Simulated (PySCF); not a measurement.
**What a change does: excited-state calculation on CH₈GeOSi**

System: CH₈GeOSi, SMILES C[O][GeH2][SiH3].
Method of run A: TDDFT PBE0/def2-SVP, vertical, gas phase, core orbitals frozen in the response (PySCF 2.14.0).

The geometry comes from this level: PBE0-D3(BJ)/def2-SVP. Text and figures count atoms from 1; the logs count them from 0 in places.

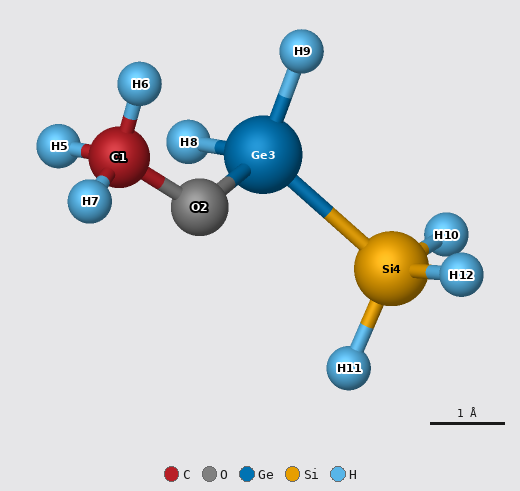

**Figure 1.** The structure (ball-and-stick view, seen at a tilt; atoms are numbered from 1 in the order of the input). Sticks mark near contacts.

**Input file, run A**
```
{"job": {"kind": "uv", "xc": "PBE0", "basis": "def2-SVP"}, "charge": 0, "multiplicity": 1}
C      2.261617     0.386195     0.275557
O      0.888472     0.638011     0.204310
Ge    -0.233092    -0.703721    -0.174944
Si    -2.394431     0.288243    -0.141619
H      2.674700    -0.000746    -0.677154
H      2.521112    -0.340074     1.071675
H      2.781165     1.330792     0.504139
H      0.155298    -1.288666    -1.554784
H     -0.050675    -1.809721     0.893345
H     -3.412692    -0.737850    -0.523980
H     -2.447904     1.416883    -1.117405
H     -2.701258     0.794048     1.229261
```

The first line tells a small driver script what to run in PySCF; the rest is the geometry in Å.

Launched with:
```bash
OMP_NUM_THREADS=1 python <driver script> task.json out
```

Hardware: 1 CPU thread, shared host.

**Output (run A)**
```
coarse grid: 43968 points
cycle   1  E = -2483.5773255616  dE = -5.613e-01  |g| = 7.236e-01  |ddm| = 3.163e+00
cycle   2  E = -2483.3381879508  dE =  2.391e-01  |g| = 1.307e+00  |ddm| = 1.971e+00
cycle   3  E = -2483.6691708532  dE = -3.310e-01  |g| = 1.089e-01  |ddm| = 1.475e+00
cycle   4  E = -2483.6709208362  dE = -1.750e-03  |g| = 4.511e-02  |ddm| = 1.122e-01
cycle   5  E = -2483.6711609349  dE = -2.401e-04  |g| = 5.060e-03  |ddm| = 3.546e-02
cycle   6  E = -2483.6711659143  dE = -4.979e-06  |g| = 1.165e-03  |ddm| = 6.441e-03
final grid: 90360 points
cycle   7  E = -2483.6711564578  dE = -5.025e-10  |g| = 1.256e-03  |ddm| = 2.490e-03
cycle   8  E = -2483.6711563777  dE =  8.010e-08  |g| = 1.432e-03  |ddm| = 2.330e-03
cycle   9  E = -2483.6711568371  dE = -4.594e-07  |g| = 9.253e-05  |ddm| = 1.166e-03
cycle  10  E = -2483.6711568389  dE = -1.828e-09  |g| = 2.727e-05  |ddm| = 1.099e-04
cycle  11  E = -2483.6711568391  dE = -1.360e-10  |g| = 2.530e-06  |ddm| = 2.690e-05
converged SCF energy = -2483.6711568391

Static polarisability (au): isotropic 70.918, principal 62.387 63.937 86.429

Singlet excitations
state   eV       nm        f      main configurations
  1   6.1189    202.6   0.00008   H->L 0.97
  2   6.8038    182.2   0.01865   H-1->L 0.96
  3   7.2145    171.9   0.00046   H->L+1 0.78, H-2->L 0.18
  4   7.3593    168.5   0.01192   H->L+2 0.95
  5   7.4514    166.4   0.05348   H-2->L 0.77, H->L+1 0.18
  6   7.7262    160.5   0.02596   H-1->L+1 0.86
  7   8.1053    153.0   0.00213   H-2->L+1 0.90
  8   8.1598    151.9   0.13242   H-1->L+2 0.81, H-2->L+2 0.12
  9   8.2156    150.9   0.01623   H-3->L 0.87
 10   8.2829    149.7   0.00359   H->L+3 0.66, H->L+5 0.16, H->L+4 0.12

Triplet excitations (Tamm-Dancoff, eV): 5.7615 6.1605 6.6422 6.7328
```

The input of run B differs as follows (lines with − go, lines with + come):
```diff
-"basis": "def2-SVP"
+"basis": "6-31G*"
```

How does run B compare with run A?

The total energy of run B is 81.4 kcal/mol lower, which measures the change of settings and not a stability. The HOMO goes from −7.60 to −7.46 eV. The dipole moment goes from 0.98 to 1.06 D. The lowest excitation goes from 6.12 to 5.99 eV. The strongest computed line goes from 8.16 to 8.32 eV (the strongest in each run, whichever transition that is). The number of SCF iterations is the same. The basis functions go from 118 to 94.

**Output (run B)**
```
coarse grid: 43968 points
cycle   1  E = -2483.7051504940  dE = -5.332e-01  |g| = 7.336e-01  |ddm| = 2.963e+00
cycle   2  E = -2483.4628354247  dE =  2.423e-01  |g| = 1.320e+00  |ddm| = 1.932e+00
cycle   3  E = -2483.7992084488  dE = -3.364e-01  |g| = 1.052e-01  |ddm| = 1.435e+00
cycle   4  E = -2483.8007155074  dE = -1.507e-03  |g| = 4.471e-02  |ddm| = 9.606e-02
cycle   5  E = -2483.8009279746  dE = -2.125e-04  |g| = 4.867e-03  |ddm| = 3.043e-02
cycle   6  E = -2483.8009329709  dE = -4.996e-06  |g| = 1.056e-03  |ddm| = 6.340e-03
final grid: 90360 points
cycle   7  E = -2483.8009382169  dE =  1.254e-08  |g| = 1.173e-03  |ddm| = 2.252e-03
cycle   8  E = -2483.8009381243  dE =  9.259e-08  |g| = 1.389e-03  |ddm| = 2.108e-03
cycle   9  E = -2483.8009385404  dE = -4.162e-07  |g| = 1.139e-04  |ddm| = 1.061e-03
cycle  10  E = -2483.8009385430  dE = -2.607e-09  |g| = 3.022e-05  |ddm| = 1.238e-04
cycle  11  E = -2483.8009385432  dE = -1.655e-10  |g| = 1.792e-06  |ddm| = 2.676e-05
converged SCF energy = -2483.8009385432

Static polarisability (au): isotropic 66.402, principal 56.363 59.573 83.270

Singlet excitations
state   eV       nm        f      main configurations
  1   5.9949    206.8   0.00026   H->L 0.97
  2   6.7573    183.5   0.01740   H-1->L 0.97
  3   7.0509    175.8   0.00776   H->L+1 0.97
  4   7.2605    170.8   0.01468   H-2->L 0.58, H->L+2 0.38
  5   7.4479    166.5   0.04389   H->L+2 0.57, H-2->L 0.38
  6   7.8904    157.1   0.03125   H-1->L+2 0.74, H-1->L+1 0.10
  7   7.9189    156.6   0.14524   H-1->L+1 0.69, H-2->L+1 0.13, H-1->L+2 0.10
  8   8.2051    151.1   0.01216   H-3->L 0.85
  9   8.2702    149.9   0.01436   H-2->L+2 0.86
 10   8.3235    149.0   0.46696   H-2->L+1 0.73, H-1->L+1 0.10, H-4->L 0.09

Triplet excitations (Tamm-Dancoff, eV): 5.6393 6.1911 6.5754 6.8408
```

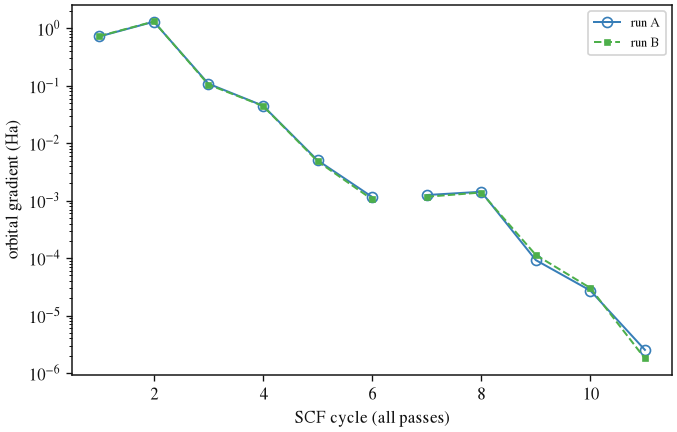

**Figure 2.** Convergence of the two runs: orbital gradient against the SCF cycle. A break in a curve parts two SCF passes (coarse and final grid). Run A takes 11 cycles in all, and run B takes 11.

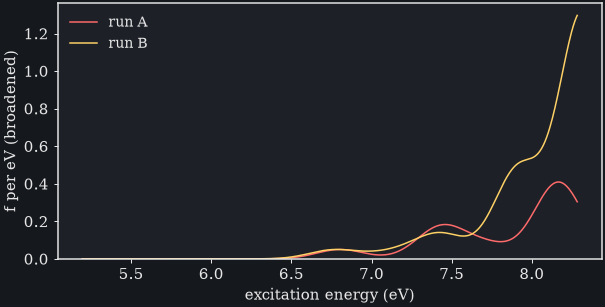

**Figure 3.** Absorption of the two runs from their computed states, each broadened by a Gaussian of 0.35 eV full width; the range ends where the shorter list of states ends.

**The two runs side by side**

| quantity | run A | run B |
| --- | --- | --- |
| outcome | converged | converged |
| total energy (hartree) | −2483.671157 | −2483.800939 |
| HOMO (eV) | −7.60 | −7.46 |
| LUMO (eV) | 0.00 | 0.02 |
| dipole moment (D) | 0.98 | 1.06 |
| lowest excitation (eV) | 6.12 | 5.99 |
| SCF iterations | 11 | 11 |
| strongest computed line (eV) | 8.16 | 8.32 |
| basis functions | 118 | 94 |
| wall time (shared host) | 14 s | 11 s |

For both runs: Spin–orbit coupling is left out, which matters for the heavy atoms.

Hardware for the timed runs behind this: one thread of Arm Neoverse V1. The machines were shared with other jobs.
